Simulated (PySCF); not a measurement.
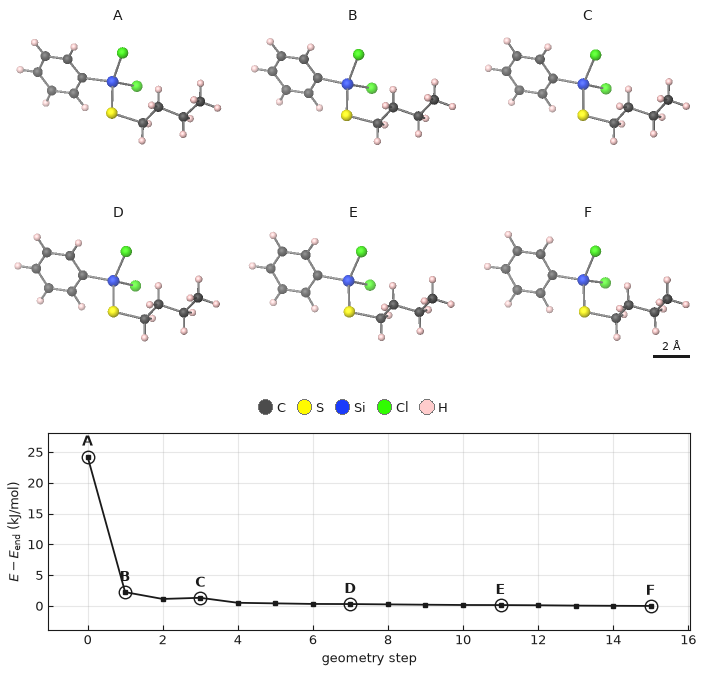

Frames of a relaxation of C₁₀H₁₄Cl₂SSi, marked on the history of the run. Style: ball-and-stick. Shown from a free direction.

The start comes from GFN2-xTB. Its atoms were then displaced at random by about 0.01 Å.

Theory: PBE0-D3(BJ)/def2-SVP geometry optimisation, gas phase (PySCF). 

### What happens along the run?

After 15 geometry steps the energy has fallen by 24.2 kJ/mol. An H atom moves most after the best rigid fit: 0.72 Å. By element the largest moves are H 0.72 Å, Cl 0.48 Å, S 0.46 Å, C 0.43 Å, Si 0.33 Å. Near-neighbour distances that change, for instance: C–H 1.054 → 1.100 Å, S–Si 2.155 → 2.114 Å, C–C 1.484 → 1.518 Å, C–Si 1.884 → 1.854 Å. Among the angles between lasting bonds that change: C–C–H 114.2° → 111.0°, S–C–H 105.6° → 108.3°, C–C–C 109.8° → 112.3°. The run took 9.3 min on 2 threads of Intel(R) Xeon(R) Platinum 8488C (shared host). From step 0 to 1: the S atom moves most (0.21 Å), energy −22.0 kJ/mol. From step 1 to 3: a Cl atom moves most (0.22 Å), energy −0.92 kJ/mol. From step 3 to 7: H atoms move most (0.16 Å), energy −1.02 kJ/mol. From step 7 to 11: an H atom moves most (0.26 Å), energy −0.16 kJ/mol. From step 11 to 15: an H atom moves most (0.18 Å), energy −0.14 kJ/mol.

```json
{"step": "0", "E − E(0), kJ/mol": "0.00"}
{"step": "1", "E − E(0), kJ/mol": "-22.00"}
{"step": "2", "E − E(0), kJ/mol": "-23.11"}
{"step": "3", "E − E(0), kJ/mol": "-22.93"}
{"step": "4", "E − E(0), kJ/mol": "-23.74"}
{"step": "5", "E − E(0), kJ/mol": "-23.83"}
{"step": "6", "E − E(0), kJ/mol": "-23.92"}
{"step": "7", "E − E(0), kJ/mol": "-23.94"}
{"step": "8", "E − E(0), kJ/mol": "-23.99"}
{"step": "9", "E − E(0), kJ/mol": "-24.05"}
{"step": "10", "E − E(0), kJ/mol": "-24.09"}
{"step": "11", "E − E(0), kJ/mol": "-24.11"}
{"step": "12", "E − E(0), kJ/mol": "-24.14"}
{"step": "13", "E − E(0), kJ/mol": "-24.19"}
{"step": "14", "E − E(0), kJ/mol": "-24.23"}
{"step": "15", "E − E(0), kJ/mol": "-24.25"}
```
